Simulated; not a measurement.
**Run report: CuRe12, molecular dynamics (part 1 of 3)**

System: CuRe12 (defect cell, 13 atoms in the cell).
Method: DFT PBEsol, scalar-relativistic, plane waves, PAW, no spin polarisation.

It belongs to a series of runs on one base structure; here: dynamics from the last frame of the run before. Figures and captions count atoms from 1; the log counts them from 0 in places.

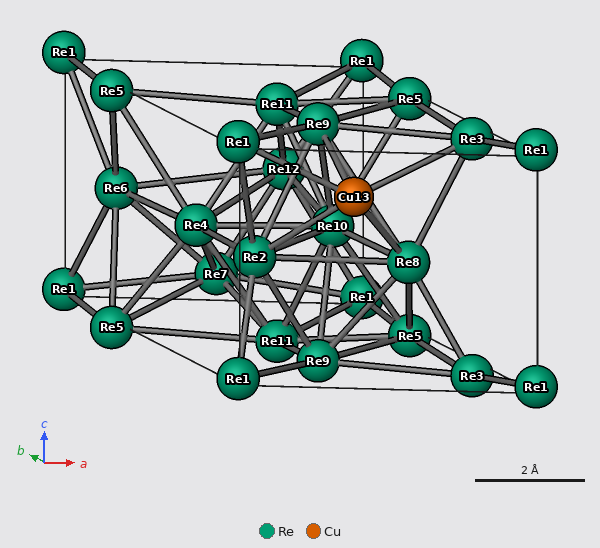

*The structure as given in the input (ball-and-stick view of the cell of the calculation, seen slightly off an axis; atoms are numbered from 1 in the order of the input).*

### Input file
```yaml
accuracy: low
crystal:
  lattice:
    - [5.52, 0.0, 0.0]
    - [-4.14, 7.17069, 0.0]
    - [0.0, 0.0, 4.4574]
  atoms:
    - { symbol: Re, position: [-0.00568347, -0.00172236, 0.02894291] }
    - { symbol: Re, position: [0.17133476, 0.20645543, 0.47087963] }
    - { symbol: Re, position: [-0.05264151, 0.28544366, -0.03420371] }
    - { symbol: Re, position: [0.19849191, 0.58804648, 0.46144649] }
    - { symbol: Re, position: [-0.04990906, 0.64859478, -0.00163933] }
    - { symbol: Re, position: [0.0790445, 0.84183211, 0.51802182] }
    - { symbol: Re, position: [0.46753228, -0.06719964, 0.13670927] }
    - { symbol: Re, position: [0.74564727, 0.3055641, 0.42963575] }
    - { symbol: Re, position: [0.46661143, 0.34687884, -0.011307] }
    - { symbol: Re, position: [0.6393142, 0.55897579, 0.48415323] }
    - { symbol: Re, position: [0.51580725, 0.66654957, -0.04671231] }
    - { symbol: Re, position: [0.70450079, 0.94818016, 0.58182109] }
    - { symbol: Cu, position: [0.44417744, 0.10304113, 0.77202172] }
basis:
  ecutwfc: 420.0
kpoints:
  mp_grid: { grid: [2, 2, 2] }
hamiltonian:
  xc: pbesol
scf:
  occupations: { method: fermi_dirac, width: 0.15 }
  lower_state_search: "off"
md:
  timestep: 3
  n_steps: 300
  ensemble: nvt_langevin
  temperature: 1680.0
  initial_velocities: maxwell_boltzmann
  seed: 636343
  friction: 0.005
```

Command:
```bash
dft run input.yaml --threads 2 --pin off --max-ram 5120MiB --backend cpu --events-out ev --progress --plain --runs-dir out
```

### Output
```
Warning: md: disabling space-group detection — thermal motion breaks the input geometry's symmetry, so no spatial operation reduces the k-mesh or symmetrises the density; time reversal is kept, so that k and −k are solved as one point where they differ and the mesh holds both, and exact exchange and, on two spinor components, a DFT+U term hold to it where the run has them: on two components no moment then forms, and a state that bears one, which a typed moment (crystal.atoms[].spin; refused beside efield: under a hybrid functional) reaches, can lie lower, under hf by electronvolts; crystal.symmetry.detect: false (a key that needs symmetry detection or time reversal refuses this as the deck is read) with time_reversal: false beside it drops time reversal too
band count auto-derived: 122 (N_el = 199.0; filled up to band 100; 120 by the electrons, moments and atoms)
Engine: dft, x86_64-unknown-linux-gnu
Pseudopotentials: kind: paw
Pseudopotential: Re, paw, valence charge 15, recommended cutoff 420 eV (normal), Re.paw
Pseudopotential: Cu, paw, valence charge 19, recommended cutoff 420 eV (normal), Cu.paw
Functional definition: PBEsol
  exchange = pbesol_x
  correlation = pbesol_c
Crystal: 13 atoms, lattice volume = 176.434 Å³
Basis set: ecut = 420 eV, 3465 PW (Γ), exchange–correlation on 80×120×60 points (8 copies of the dense FFT grid, shifted against one another)
Bands: 122, of which v1, the nominal top of the filled ones, is band 100 counted from 1 (99 counted from 0)
Symmetry: 1 space group operations
k-points: 8
Non-local potential: Re, projectors of the file, l = 0: 3, l = 1: 2, l = 2: 2, l = 3: 1
Non-local potential: Cu, projectors of the file, l = 0: 3, l = 1: 2, l = 2: 3, l = 3: 1
PAW form: soft (Blöchl's): semilocal exchange-correlation on the pseudo side does not see the compensation charge
PAW frozen core: Re, regenerated for the run's functional, and the local potential with it (the file was generated under x = pbe(κ = 0.804, μ = 0.2195149727645171), c = pbe(β = 0.06672455060314922))
PAW frozen core: Cu, regenerated for the run's functional, and the local potential with it (the file was generated under x = pbe(κ = 0.804, μ = 0.2195149727645171), c = pbe(β = 0.06672455060314922))
PAW one-centre angular grid: Re, 590 points (default); XC on 64 Gauss nodes
PAW one-centre angular grid: Cu, 590 points (default); XC on 64 Gauss nodes
Initial density: superposition of atomic densities (neutral atoms: chi_scale 0, normalization atom), corrected by the library's trained network
Initial wavefunctions: pseudopotential atomic-orbital guess
Functional: x = pbesol(κ = 0.804, μ = 0.12345679012345678), c = pbesol(β = 0.046)
SCF iter   1: F=—  HF=-135427.632041 eV  |F-HF|=—  |Δ(HF+E_count)|=         —  Δρ=1.67e-2  dr2=6.20e-1  ethr=1.77e-3  ⟨swp⟩=5.0  Hψ=3315  notcnv=0
preconditioner: auto → Kerker (q_TF=auto, 2.784 Å⁻¹)  [metal: Δε(μ)=0.015 eV  Ē_g=6.363 eV  σ=0.150 eV  W_gap=0.03  n_scr=64 (ndim 8)  ℏωp=27.2 eV  f_vac=0.000  D(μ)=10.09/eV (n_scr^D=100)]
SCF iter   2: F=—  HF=-135427.585261 eV  |F-HF|=—  |Δ(HF+E_count)|=   4.68e-2  Δρ=7.58e-3  dr2=1.57e-1  ethr=3.12e-4  ⟨swp⟩=1.1  Hψ=1129  notcnv=0
SCF iter   3: F=—  HF=-135427.572028 eV  |F-HF|=—  |Δ(HF+E_count)|=   1.32e-2  Δρ=4.21e-3  dr2=3.55e-2  ethr=7.90e-5  ⟨swp⟩=2.0  Hψ=1028  notcnv=0
SCF iter   4: F=—  HF=-135427.567699 eV  |F-HF|=—  |Δ(HF+E_count)|=   4.33e-3  Δρ=6.92e-4  dr2=9.84e-4  ethr=1.78e-5  ⟨swp⟩=2.0  Hψ=1324  notcnv=0
SCF iter   5: F=—  HF=-135427.567541 eV  |F-HF|=—  |Δ(HF+E_count)|=   1.58e-4  Δρ=1.24e-4  dr2=3.03e-5  ethr=4.94e-7  ⟨swp⟩=2.0  Hψ=1360  notcnv=0
SCF iter   6: F=—  HF=-135427.567552 eV  |F-HF|=—  |Δ(HF+E_count)|=   1.03e-5  Δρ=2.67e-5  dr2=2.52e-6  ethr=1.52e-8  ⟨swp⟩=2.0  Hψ=1334  notcnv=0
SCF iter   7: F=—  HF=-135427.567536 eV  |F-HF|=—  |Δ(HF+E_count)|=   1.58e-5  Δρ=1.85e-5  dr2=8.58e-7  ethr=1.27e-9  ⟨swp⟩=2.0  Hψ=1760  notcnv=0
SCF iter   8: F=—  HF=-135427.567536 eV  |F-HF|=—  |Δ(HF+E_count)|=   1.29e-7  Δρ=3.04e-6  dr2=3.21e-8  ethr=4.31e-10  ⟨swp⟩=2.0  Hψ=1293  notcnv=0
SCF iter   9: F=-135427.567536 eV  HF=-135427.567536 eV  |F-HF|=1.83e-9  |Δ(HF+E_count)|=   1.22e-8  Δρ=7.99e-7  dr2=2.07e-9  ethr=6.53e-12  ⟨swp⟩=4.0  Hψ=3008  notcnv=0
SCF 1 converged in 9 iterations: F = -135427.567536 eV  dr2 = 2.07e-9
  greatest PAW one-centre occupation: 1.000 electrons in one spin orbital (limit 2), on the Cu atom at site 12 (counted from 0), in its partial waves of l = 0
md step     0: t =     0.00 fs  T =  1550.8 K  F+E_penalty+E_count = -135427.56753560 eV  E_kin = 2.605882 eV  (9 SCF iters)
Initial density: handed on by an earlier stage of this run
Initial wavefunctions: those handed on with the density
iter 1 solved again at ethr=1.01e-5 eV; its pass at ethr=3.10e-3 eV (dr2=2.01e-2 eV) is discarded
SCF iter   1: F=—  HF=-135427.496207 eV  |F-HF|=—  |Δ(HF+E_count)|=         —  Δρ=3.57e-3  dr2=2.12e-2  ethr=1.01e-5  ⟨swp⟩=2.0  Hψ=4165  notcnv=0
preconditioner: auto → Kerker (q_TF=auto, 2.784 Å⁻¹)  [metal: Δε(μ)=0.042 eV  Ē_g=6.381 eV  σ=0.150 eV  W_gap=0.07  n_scr=64 (ndim 8)  ℏωp=27.2 eV  f_vac=0.000  D(μ)=10.16/eV (n_scr^D=100)]
SCF iter   2: F=—  HF=-135427.492632 eV  |F-HF|=—  |Δ(HF+E_count)|=   3.58e-3  Δρ=2.04e-3  dr2=7.87e-3  ethr=1.01e-5  ⟨swp⟩=1.0  Hψ=976  notcnv=0
SCF iter   3: F=—  HF=-135427.490707 eV  |F-HF|=—  |Δ(HF+E_count)|=   1.93e-3  Δρ=2.21e-4  dr2=1.03e-4  ethr=3.95e-6  ⟨swp⟩=2.0  Hψ=1669  notcnv=0
SCF iter   4: F=—  HF=-135427.490702 eV  |F-HF|=—  |Δ(HF+E_count)|=   4.50e-6  Δρ=1.90e-4  dr2=4.31e-5  ethr=5.18e-8  ⟨swp⟩=2.0  Hψ=1781  notcnv=0
SCF iter   5: F=—  HF=-135427.490703 eV  |F-HF|=—  |Δ(HF+E_count)|=   5.03e-7  Δρ=3.43e-5  dr2=1.52e-6  ethr=2.17e-8  ⟨swp⟩=2.0  Hψ=1764  notcnv=0
SCF iter   6: F=—  HF=-135427.490664 eV  |F-HF|=—  |Δ(HF+E_count)|=   3.87e-5  Δρ=7.11e-6  dr2=1.69e-7  ethr=7.61e-10  ⟨swp⟩=2.0  Hψ=1764  notcnv=0
SCF iter   7: F=-135427.490664 eV  HF=-135427.490664 eV  |F-HF|=5.06e-9  |Δ(HF+E_count)|=   1.68e-8  Δρ=1.61e-6  dr2=6.91e-9  ethr=6.53e-12  ⟨swp⟩=2.6  Hψ=3499  notcnv=0
SCF 2 converged in 7 iterations: F = -135427.490664 eV  dr2 = 6.91e-9
md step     1: t =     3.00 fs  T =  1518.4 K  F+E_penalty+E_count = -135427.49066405 eV  E_kin = 2.551431 eV  (7 SCF iters)
[... from here on the SCF iterations and repeated set-up lines of each step are left out, up to the last step ...]
md step     2: t =     6.00 fs  T =  1502.3 K  F+E_penalty+E_count = -135427.41956382 eV  E_kin = 2.524371 eV  (8 SCF iters)
md step     3: t =     9.00 fs  T =  1447.8 K  F+E_penalty+E_count = -135427.36242878 eV  E_kin = 2.432866 eV  (8 SCF iters)
md step     4: t =    12.00 fs  T =  1237.6 K  F+E_penalty+E_count = -135427.30718524 eV  E_kin = 2.079557 eV  (7 SCF iters)
md step     5: t =    15.00 fs  T =  1351.3 K  F+E_penalty+E_count = -135427.25138125 eV  E_kin = 2.270630 eV  (6 SCF iters)
md step     6: t =    18.00 fs  T =  1339.3 K  F+E_penalty+E_count = -135427.19963608 eV  E_kin = 2.250475 eV  (6 SCF iters)
md step     7: t =    21.00 fs  T =  1411.8 K  F+E_penalty+E_count = -135427.15956473 eV  E_kin = 2.372407 eV  (6 SCF iters)
md step     8: t =    24.00 fs  T =  1448.8 K  F+E_penalty+E_count = -135427.12594710 eV  E_kin = 2.434580 eV  (6 SCF iters)
md step     9: t =    27.00 fs  T =  1458.9 K  F+E_penalty+E_count = -135427.09473799 eV  E_kin = 2.451446 eV  (6 SCF iters)
md step    10: t =    30.00 fs  T =  1456.3 K  F+E_penalty+E_count = -135427.08958425 eV  E_kin = 2.447143 eV  (7 SCF iters)
md step    11: t =    33.00 fs  T =  1437.3 K  F+E_penalty+E_count = -135427.11623280 eV  E_kin = 2.415160 eV  (5 SCF iters)
md step    12: t =    36.00 fs  T =  1326.9 K  F+E_penalty+E_count = -135427.15785624 eV  E_kin = 2.229675 eV  (5 SCF iters)
md step    13: t =    39.00 fs  T =  1282.7 K  F+E_penalty+E_count = -135427.20537975 eV  E_kin = 2.155416 eV  (6 SCF iters)
md step    14: t =    42.00 fs  T =  1261.9 K  F+E_penalty+E_count = -135427.24182775 eV  E_kin = 2.120517 eV  (6 SCF iters)
md step    15: t =    45.00 fs  T =  1492.3 K  F+E_penalty+E_count = -135427.26396378 eV  E_kin = 2.507564 eV  (7 SCF iters)
md step    16: t =    48.00 fs  T =  1374.5 K  F+E_penalty+E_count = -135427.27260345 eV  E_kin = 2.309747 eV  (6 SCF iters)
md step    17: t =    51.00 fs  T =  1368.6 K  F+E_penalty+E_count = -135427.25834258 eV  E_kin = 2.299760 eV  (6 SCF iters)
md step    18: t =    54.00 fs  T =  1375.6 K  F+E_penalty+E_count = -135427.22087084 eV  E_kin = 2.311470 eV  (5 SCF iters)
md step    19: t =    57.00 fs  T =  1455.2 K  F+E_penalty+E_count = -135427.18315517 eV  E_kin = 2.445228 eV  (6 SCF iters)
md step    20: t =    60.00 fs  T =  1319.7 K  F+E_penalty+E_count = -135427.15252748 eV  E_kin = 2.217651 eV  (7 SCF iters)
md step    21: t =    63.00 fs  T =  1342.3 K  F+E_penalty+E_count = -135427.13496803 eV  E_kin = 2.255508 eV  (5 SCF iters)
md step    22: t =    66.00 fs  T =  1373.6 K  F+E_penalty+E_count = -135427.15252297 eV  E_kin = 2.308226 eV  (5 SCF iters)
md step    23: t =    69.00 fs  T =  1300.1 K  F+E_penalty+E_count = -135427.19340606 eV  E_kin = 2.184655 eV  (6 SCF iters)
md step    24: t =    72.00 fs  T =  1472.9 K  F+E_penalty+E_count = -135427.24406346 eV  E_kin = 2.474979 eV  (6 SCF iters)
md step    25: t =    75.00 fs  T =  1577.4 K  F+E_penalty+E_count = -135427.29394217 eV  E_kin = 2.650634 eV  (6 SCF iters)
md step    26: t =    78.00 fs  T =  1568.5 K  F+E_penalty+E_count = -135427.33116660 eV  E_kin = 2.635610 eV  (6 SCF iters)
md step    27: t =    81.00 fs  T =  1380.5 K  F+E_penalty+E_count = -135427.33656625 eV  E_kin = 2.319703 eV  (6 SCF iters)
md step    28: t =    84.00 fs  T =  1398.6 K  F+E_penalty+E_count = -135427.30758484 eV  E_kin = 2.350205 eV  (5 SCF iters)
md step    29: t =    87.00 fs  T =  1344.7 K  F+E_penalty+E_count = -135427.26467153 eV  E_kin = 2.259609 eV  (6 SCF iters)
md step    30: t =    90.00 fs  T =  1218.2 K  F+E_penalty+E_count = -135427.21857787 eV  E_kin = 2.046957 eV  (7 SCF iters)
md step    31: t =    93.00 fs  T =  1212.7 K  F+E_penalty+E_count = -135427.19365055 eV  E_kin = 2.037881 eV  (5 SCF iters)
md step    32: t =    96.00 fs  T =  1201.7 K  F+E_penalty+E_count = -135427.19021734 eV  E_kin = 2.019310 eV  (5 SCF iters)
md step    33: t =    99.00 fs  T =  1137.0 K  F+E_penalty+E_count = -135427.19919911 eV  E_kin = 1.910541 eV  (5 SCF iters)
md step    34: t =   102.00 fs  T =  1239.9 K  F+E_penalty+E_count = -135427.23209061 eV  E_kin = 2.083495 eV  (6 SCF iters)
md step    35: t =   105.00 fs  T =  1280.1 K  F+E_penalty+E_count = -135427.29352165 eV  E_kin = 2.151007 eV  (6 SCF iters)
md step    36: t =   108.00 fs  T =  1314.6 K  F+E_penalty+E_count = -135427.38374150 eV  E_kin = 2.209067 eV  (6 SCF iters)
md step    37: t =   111.00 fs  T =  1210.7 K  F+E_penalty+E_count = -135427.46189309 eV  E_kin = 2.034475 eV  (6 SCF iters)
md step    38: t =   114.00 fs  T =  1177.1 K  F+E_penalty+E_count = -135427.51007425 eV  E_kin = 1.978008 eV  (5 SCF iters)
md step    39: t =   117.00 fs  T =  1168.5 K  F+E_penalty+E_count = -135427.55681673 eV  E_kin = 1.963606 eV  (6 SCF iters)
md step    40: t =   120.00 fs  T =  1244.1 K  F+E_penalty+E_count = -135427.60691886 eV  E_kin = 2.090524 eV  (8 SCF iters)
md step    41: t =   123.00 fs  T =  1245.4 K  F+E_penalty+E_count = -135427.64512819 eV  E_kin = 2.092731 eV  (6 SCF iters)
md step    42: t =   126.00 fs  T =  1088.7 K  F+E_penalty+E_count = -135427.67386086 eV  E_kin = 1.829499 eV  (5 SCF iters)
md step    43: t =   129.00 fs  T =  1194.6 K  F+E_penalty+E_count = -135427.69561453 eV  E_kin = 2.007332 eV  (5 SCF iters)
md step    44: t =   132.00 fs  T =  1223.8 K  F+E_penalty+E_count = -135427.71152321 eV  E_kin = 2.056440 eV  (6 SCF iters)
md step    45: t =   135.00 fs  T =  1267.7 K  F+E_penalty+E_count = -135427.71881092 eV  E_kin = 2.130261 eV  (6 SCF iters)
md step    46: t =   138.00 fs  T =  1262.0 K  F+E_penalty+E_count = -135427.72223908 eV  E_kin = 2.120688 eV  (6 SCF iters)
md step    47: t =   141.00 fs  T =  1264.7 K  F+E_penalty+E_count = -135427.72668395 eV  E_kin = 2.125103 eV  (6 SCF iters)
md step    48: t =   144.00 fs  T =  1350.8 K  F+E_penalty+E_count = -135427.71792894 eV  E_kin = 2.269856 eV  (5 SCF iters)
md step    49: t =   147.00 fs  T =  1362.0 K  F+E_penalty+E_count = -135427.68853878 eV  E_kin = 2.288654 eV  (5 SCF iters)
md step    50: t =   150.00 fs  T =  1284.1 K  F+E_penalty+E_count = -135427.63026825 eV  E_kin = 2.157836 eV  (7 SCF iters)
md step    51: t =   153.00 fs  T =  1072.9 K  F+E_penalty+E_count = -135427.55580048 eV  E_kin = 1.802964 eV  (5 SCF iters)
md step    52: t =   156.00 fs  T =   953.0 K  F+E_penalty+E_count = -135427.49042716 eV  E_kin = 1.601347 eV  (5 SCF iters)
md step    53: t =   159.00 fs  T =  1017.3 K  F+E_penalty+E_count = -135427.42178644 eV  E_kin = 1.709374 eV  (6 SCF iters)
md step    54: t =   162.00 fs  T =   915.7 K  F+E_penalty+E_count = -135427.35143789 eV  E_kin = 1.538686 eV  (6 SCF iters)
md step    55: t =   165.00 fs  T =   961.6 K  F+E_penalty+E_count = -135427.29557306 eV  E_kin = 1.615852 eV  (6 SCF iters)
md step    56: t =   168.00 fs  T =   990.0 K  F+E_penalty+E_count = -135427.25626253 eV  E_kin = 1.663591 eV  (6 SCF iters)
md step    57: t =   171.00 fs  T =  1067.5 K  F+E_penalty+E_count = -135427.24240419 eV  E_kin = 1.793836 eV  (6 SCF iters)
md step    58: t =   174.00 fs  T =  1053.6 K  F+E_penalty+E_count = -135427.26599494 eV  E_kin = 1.770416 eV  (6 SCF iters)
md step    59: t =   177.00 fs  T =  1135.1 K  F+E_penalty+E_count = -135427.32859193 eV  E_kin = 1.907325 eV  (6 SCF iters)
md step    60: t =   180.00 fs  T =  1173.3 K  F+E_penalty+E_count = -135427.38996048 eV  E_kin = 1.971536 eV  (8 SCF iters)
md step    61: t =   183.00 fs  T =  1222.1 K  F+E_penalty+E_count = -135427.44753757 eV  E_kin = 2.053560 eV  (6 SCF iters)
md step    62: t =   186.00 fs  T =  1289.7 K  F+E_penalty+E_count = -135427.51601687 eV  E_kin = 2.167107 eV  (5 SCF iters)
md step    63: t =   189.00 fs  T =  1245.2 K  F+E_penalty+E_count = -135427.58696164 eV  E_kin = 2.092445 eV  (6 SCF iters)
```

Run time: the PBEsol dynamics run behind this (13 atoms in its input) took 14 min of wall time on 2 threads of Intel Xeon Platinum 8488C (Sapphire Rapids), with a peak memory of 0.78 GiB. The host was shared, and the program was a development build.
